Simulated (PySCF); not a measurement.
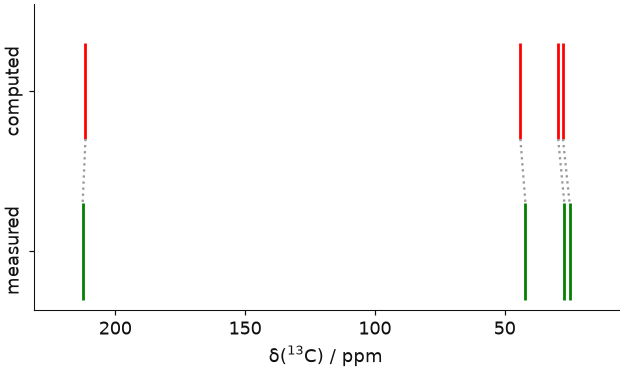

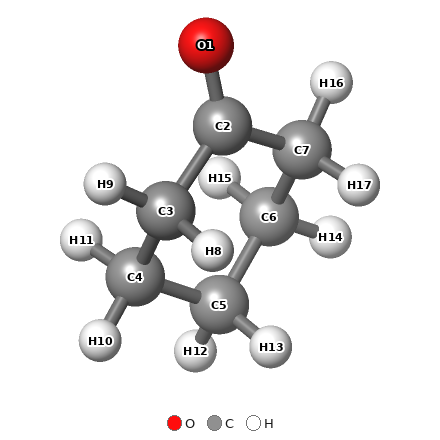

¹³C shifts of C₆H₁₀O (cyclohexanone), SMILES O=C1CCCCC1 against TMS: GIAO PBE0/pcSseg-1 (PySCF 2.14.0) for one gas-phase conformer (PBE0-D3(BJ)/def2-SVP, like atoms averaged) above, published measurements (CDCl3) below; dotted lines join the same nuclei. Only nuclei with a measured value are shown, one named for each set of like atoms.

**Is the order of the signals reproduced?**

Yes, no dotted lines cross.

**Assign the lines.**

```
nucleus  computed  measured
     C2     211.5     212.6
     C3      43.9      42.0
     C4      29.4      27.0
     C5      27.5      25.0
```

Cost: the PBE0/pcSseg-1 NMR shielding run behind this (17 atoms in its input) took 69 s on one thread (processor not recorded).
